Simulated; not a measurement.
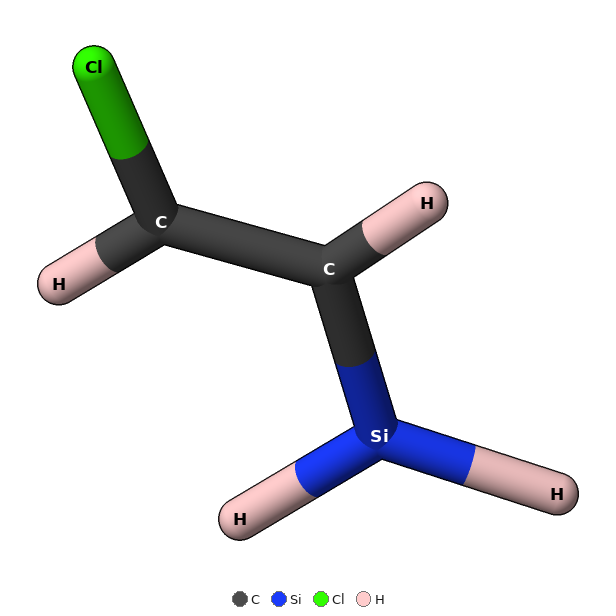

State: charge +1, singlet. The computed structure is the end point of a PBE0-D4/def2-TZVP optimisation. No frequency run is at hand to confirm it as a minimum. Level of theory: RKS PBE0-D4/def2-TZVPP.

Computed properties:

The species is C₂H₄ClSi⁺.
- HOMO energy (Kohn–Sham orbital): −13.45 eV
- LUMO energy (Kohn–Sham orbital): −8.70 eV
- HOMO–LUMO gap: 4.75 eV
- dispersion correction: −13.2 kJ/mol

The PBE0-D4/def2-TZVPP run behind this (8 atoms in its input) took 5.5 s (wall time) on 2 threads of Intel Xeon Platinum 8259CL. The host was shared, and the program was a development build.
